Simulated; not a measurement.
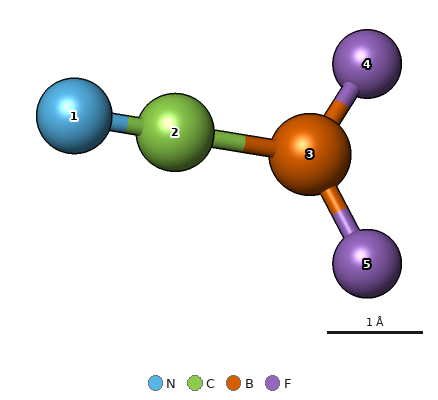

Figure 1. The input geometry (ball-and-stick view, seen at a tilt; atoms are numbered from 1 in the order of the input). Bond lengths as drawn: B–C 1.55 Å, B–F 1.31 Å and C–N 1.16 Å.

# Run report: CBF₂N, single-point calculation

System: CBF₂N, SMILES N#CB(F)F.
Method: wB97M-V/def2-SVP, RKS.

The geometry was optimised with B3LYP/def2-SVP.

Output:
```
Functional definition: wB97M-V
  name "wB97M-V"
  parameter omega = 0.3/bohr
  parameter cx = 0.15
  parameter cx01 = 1.007
  parameter cx10 = 0.259
  parameter css00 = 0.443
  parameter css04 = -1.437
  parameter css10 = -4.535
  parameter css20 = -3.390
  parameter css43 = 4.278
  parameter cos00 = 1.000
  parameter cos10 = 1.358
  parameter cos20 = 2.924
  parameter cos21 = -8.812
  parameter cos60 = -1.390
  parameter cos61 = 9.142
  parameter b = 6.0
  parameter c = 0.01
  gx(w, u) = 1 - cx + cx01*u + cx10*w
  gss(w, u) = css00 + css04*u^4 + css10*w + css20*w^2 + css43*w^4*u^3
  gos(w, u) = cos00 + cos10*w + (cos20 + cos21*u)*w^2 + (cos60 + cos61*u)*w^6
  exchange = spin_sum(e_x_unif_sr(omega)*gx(b97_w, b97_u_x)) + cx*exact_x_sr(omega) + exact_x_lr(omega)
  correlation = spin_sum(e_c_pw_mod_same_spin*gss(b97_w, b97_u_same))
      + integral(e_c_pw_mod_opposite_spin*gos(b97_w_opposite, b97_u_opposite)) + vv10(b, c)
780 factors; their error is unknown
150 factors; integrals over basis functions are off by at most 5.0e-6 eV
mean field evaluation 1: about -8627.1883 eV, gradient 4.3e1 eV
mean field evaluation 2: about -8625.4580 eV, gradient 5.5e1 eV
mean field evaluation 4: about -8630.8734 eV, gradient 2.9e0 eV
mean field evaluation 8: about -8630.8818 eV, gradient 1.8e-2 eV
mean field -8630.88178830 eV, -317.1790554983 hartree, gradient 8.9e-5 eV, S^2 0.000000; 0 other end points of the search recorded, 0 dependent functions left out
reference -8630.88181667 eV, -317.1790565410 hartree; 18, 18 occupied and 52, 52 virtual orbitals, 780 factors
Total energy: -8630.88181667 eV, -317.1790565410 hartree
```

This output came from the following input.

Input:
```yaml
basis:
  gaussian: {orbitals: def2-SVP}
crystal:
  periodic: [false, false, false]
  atoms:
    - {symbol: "N", position_ang: [-0.720013, 1.801741, 0.806490]}
    - {symbol: C, position_ang: [-0.320850, 0.808420, 0.360976]}
    - {symbol: B, position_ang: [0.212726, -0.519149, -0.234596]}
    - {symbol: F, position_ang: [1.455242, -0.879527, -0.028842]}
    - {symbol: F, position_ang: [-0.577104, -1.285085, -0.945628]}
hamiltonian: {xc: {name: wB97M-V}}
```

Run as:
```bash
dft run molecule.yaml --threads 1 --pin off --max-ram 3480MiB --events-out events.jsonl --progress --plain --runs-dir runs
```

Key numbers:

- outcome: converged
- total energy: −317.179057 hartree
- basis functions: 70
- SCF solution under orbital rotations: stable
- hardware: 1 thread of Arm Neoverse V2, 112 GiB of memory available, shared host
- wall time: 4.5 s
- peak memory: 0.17 GiB
